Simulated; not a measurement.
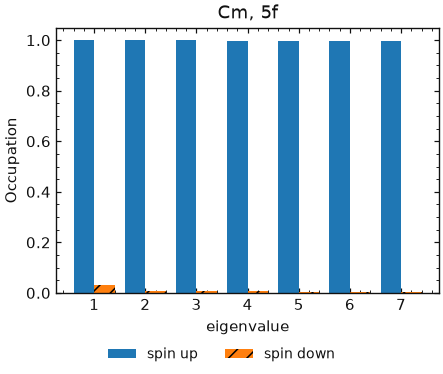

Eigenvalues of the local occupation matrix of the f shell (Löwdin-orthogonalised atomic projectors).

System: CmSb, space group Pm-3m, 2 atoms in the cell, CsCl type.

```cif
data_structure
_symmetry_space_group_name_H-M 'P 1'
_symmetry_Int_Tables_number 1
_cell_length_a 3.9835
_cell_length_b 3.9835
_cell_length_c 3.9835
_cell_angle_alpha 90.000
_cell_angle_beta 90.000
_cell_angle_gamma 90.000
_cell_volume 63.21
loop_
_atom_site_label
_atom_site_type_symbol
_atom_site_fract_x
_atom_site_fract_y
_atom_site_fract_z
_atom_site_occupancy
Cm1 Cm 0.00000 0.00000 0.00000 1
Sb1 Sb 0.50000 0.50000 0.50000 1
```

Method: DFT PBE+U, scalar-relativistic, plane waves, PAW, Ueff = 4 eV on Cm f, spin-polarised, 8×8×8 k mesh, 420 eV cutoff.

**How many states of the shell are filled, counting eigenvalues over 0.6?**

Counting eigenvalues over 0.6 as filled, Cm has 7 filled f states (f⁷), 7 up and 0 down; the eigenvalues sum to 7.1. The small eigenvalues come from mixing with neighbours' orbitals.

The run may have settled in a state above the lowest, so this need not be the ground state. The structure was built from a prototype or by substitution, so it need not be a known phase. Spin-orbit coupling is left out, which matters for Cm.

Timing: a run of the PBE+U single point behind this (2 atoms in its input) took 3.2 s on 2 threads of AMD EPYC 9R45 (Zen 5). Command: `dft run input.yaml --threads 2 --pin off --max-ram 3072MiB --backend cpu --events-out ev --progress --plain --runs-dir out`. The host was shared, so the time is rough. The program was a development build.
